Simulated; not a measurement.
# CoSi₂/ZrO₂/CoSi₂, plane by plane

A film of ZrO₂ between CoSi₂ on both sides, with empty space beyond the electrodes. The atoms were relaxed with PBE.

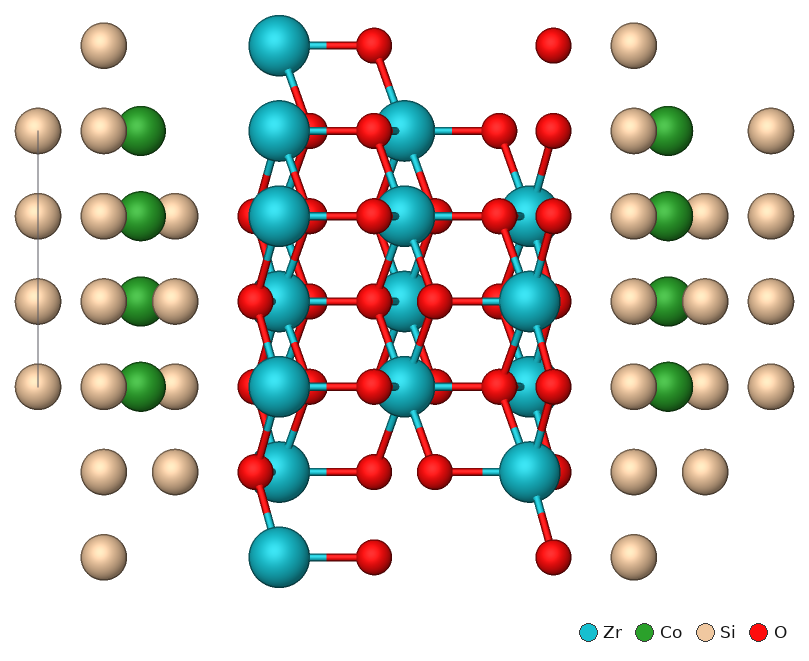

ZrO₂ has the fluorite structure here. Left to right the picture shows four planes of CoSi₂, nine planes that each hold Zr or O, and four planes of CoSi₂. From its first to its last plane the ZrO₂ film measures 6.62 Å. On both sides the electrode's nearest plane stands 1.79 Å away. To share one net in the plane, the materials are stretched (+) or compressed (−) along the interface: ZrO₂ by +4.7 %.

| plane | atoms | distance to the next (Å) |
| --- | --- | --- |
| 1 | 1 Si | 1.46 |
| 2 | 1 Si | 0.82 |
| 3 | 1 Co | 0.76 |
| 4 | 1 Si | 1.79 |
| 5 | 1 O | 0.53 |
| 6 | 1 Zr | 0.68 |
| 7 | 1 O | 1.43 |
| 8 | 1 O | 0.68 |
| 9 | 1 Zr | 0.68 |
| 10 | 1 O | 1.43 |
| 11 | 1 O | 0.68 |
| 12 | 1 Zr | 0.53 |
| 13 | 1 O | 1.79 |
| 14 | 1 Si | 0.76 |
| 15 | 1 Co | 0.82 |
| 16 | 1 Si | 1.46 |
| 17 | 1 Si |  |

Cost of the run (relaxation of atoms, PBE, Zr3Co2Si6O6, 17 atoms, k-mesh 8×8×1, cutoff 420 eV): 44 s of wall time on 8 threads of Arm Neoverse N1, shared host.
